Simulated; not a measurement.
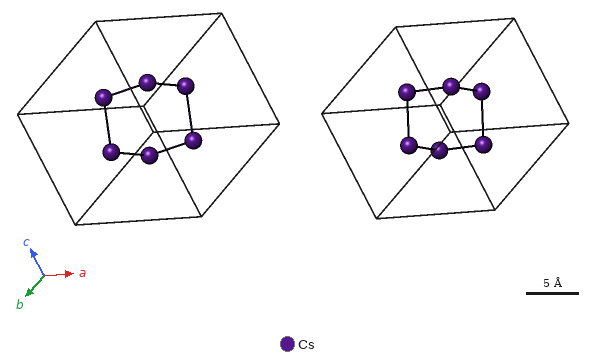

Two geometries of solid Cs (built on the S_148 type), drawn at one scale. One is the start of a relaxation, the other its converged end. The picture is a ball-and-stick view of the cell of the calculation, seen from a free direction.

All numbers below come from DFT PBE, scalar-relativistic, plane waves, PAW. (plane-wave cutoff 420 eV; k-point mesh 9 × 9 × 9; occupations gaussian; smearing width 0.1 eV; no spin polarisation; cell and atoms relaxed; force threshold 0.01 eV/Å; at most 80 steps)

### Which of the two is the end point?

The left one is the relaxed one. Case: S type (R-3, No. 148). The energy falls by 59.2 meV per cell of the calculation in 8 accepted moves (9 points after the start). Largest force component: 0.018 eV/Å at the start, 0.0071 eV/Å at the end. The pressure goes from 0.10 to 0.00 GPa. The SCF was repeated once at an unchanged geometry on a basis and grid sized afresh for the cell, which shifted the energy by 0.3 meV per cell of the calculation at most. The largest moves relative to the cell, 0.70 Å, are those of Cs atoms. The volume changes by +7.7 %, with a = b = c 12.104 → 12.818 Å (+5.9 %), α 117.5° → 118.0°, β 117.5° → 118.0°, γ 117.5° → 118.0°. Some distances before and after: Cs–Cs 6.225 → 5.332 Å, Cs–Cs 5.048 → 5.507 Å, Cs–Cs 5.779 → 5.523 Å, Cs–Cs 5.036 → 5.255 Å. The space group stays R-3 (No. 148).

Time and hardware: the PBE cell relaxation behind this (6 atoms in its input) took 27 min (wall time) on one thread (processor not recorded). The program was a development build.
